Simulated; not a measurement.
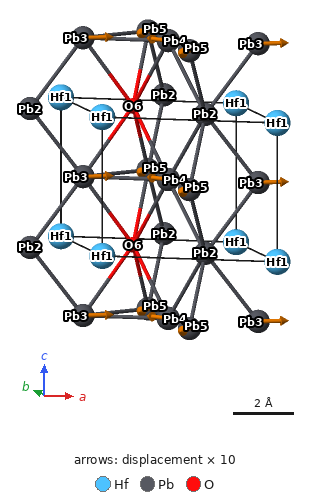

This is a relaxation of a crystal of HfPb4O (a generated structure, set up in P-6m2) (coarse preliminary run). The starting structure is drawn; orange arrows show the displacements (the part carried along by the change of the cell is left out), magnified 10 times.

The picture is a ball-and-stick view of the cell of the calculation, seen slightly off an axis.

Method: DFT PBE, scalar-relativistic, plane waves, PAW.

Input file:
```yaml
crystal:
  lattice:
    - [6.17766315, 0.0, 0.0]
    - [-3.08883157, 5.35001322, 0.0]
    - [0.0, 0.0, 4.71598324]
  atoms:
    - { symbol: Hf, position: [0.0, 0.0, 0.0] }
    - { symbol: Pb, position: [0.66666667, 0.33333333, 0.0] }
    - { symbol: Pb, position: [0.009029, 0.5045145, 0.5] }
    - { symbol: Pb, position: [0.4954855, 0.5045145, 0.5] }
    - { symbol: Pb, position: [0.4954855, 0.990971, 0.5] }
    - { symbol: O, position: [0.33333333, 0.66666667, 0.0] }
basis:
  ecutwfc: 420
kpoints:
  mp_grid: { grid: [3, 3, 4] }
hamiltonian:
  xc: pbe
scf:
  occupations: { method: gaussian, width: 0.1 }
  lower_state_search: "off"
output:
  forces: true
  stress: true
  eigenvalues: true
relax:
  adjacent_minimum: "off"
  f_tol: 0.04
  max_steps: 70
  cell: { stress_tol: 0.4 }
```

Command:
```bash
dft run input.yaml --threads 1 --pin off --max-ram 2560MiB --backend cpu --events-out ev --progress --plain --runs-dir out
```

Q: What happened in the run?

A: The largest moves relative to the cell, 0.11 Å, are those of Pb3, Pb4 and Pb5. Pb3 goes along [2 1 0]. Hf and O stay in place. The volume changes by +6.5 %, with a = b 6.178 → 6.547 Å (+6.0 %), c 4.716 → 4.472 Å (−5.2 %). Some distances before and after: Pb3–O6 2.928 → 2.828 Å, Pb2–Pb3 2.986 → 3.032 Å, Pb3–Pb4 3.005 → 2.999 Å. Among the angles between lasting bonds that change: Pb2–Pb3–Pb2 104.3° → 95.0°, Pb3–Pb2–Pb4 64.2° → 71.6°, Pb3–Pb2–Pb4 144.3° → 140.5°. The space group stays P-6m2 (No. 187). The energy falls by 56.0 meV per atom in 4 accepted moves (6 points after the start). Largest force component: 1.3 eV/Å at the start, 0.015 eV/Å at the end. Pressure: 4.05 GPa at the start and 0.15 GPa at the end. The line search rejected the trial step at point 1 of the run, counted from 0. The SCF was repeated once at an unchanged geometry on a basis and grid sized afresh for the cell, which shifted the energy by 2.4 meV per atom at most.

Run time: the PBE cell relaxation behind this (6 atoms in its input) took 82 s of wall time on one thread of Intel Xeon at 2.7 GHz, with a peak memory of 0.45 GiB. The host was shared, so the time is rough. The program was a development build.
